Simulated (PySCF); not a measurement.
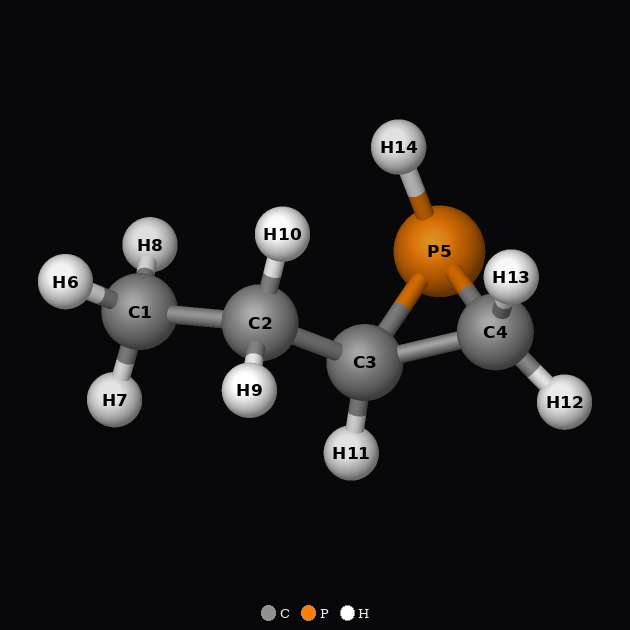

The computed structure is the end point of a GFN2-xTB optimisation. No frequency run is at hand to confirm it as a minimum. Properties computed with delta-SCF UKS SCAN, pcX-2 on the ionised atom, pcseg-1 elsewhere, spin-free X2C (PySCF 2.14.0).

Give the core-electron binding energies (to vacuum; p and d levels without spin–orbit splitting) of C1 1s, C2 1s, C3 1s, C4 1s, P5 1s, P5 2p.

```json
{"atom": "C1", "level": "1s", "binding energy (eV)": "290.5"}
{"atom": "C2", "level": "1s", "binding energy (eV)": "290.7"}
{"atom": "C3", "level": "1s", "binding energy (eV)": "290.5"}
{"atom": "C4", "level": "1s", "binding energy (eV)": "290.5"}
{"atom": "P5", "level": "1s", "binding energy (eV)": "2149.6"}
{"atom": "P5", "level": "2p", "binding energy (eV)": "136.3"}
```

The geometry is semi-empirical. Around P such bond lengths and angles can be off by a tenth of an ångström or more and by several degrees, and values that hang on the shape move with them.

The PySCF run behind this (14 atoms in its input) took 51 s (wall time) on one thread of Arm Neoverse V2, with a peak memory of 0.72 GiB. The host was shared, so the time is rough.
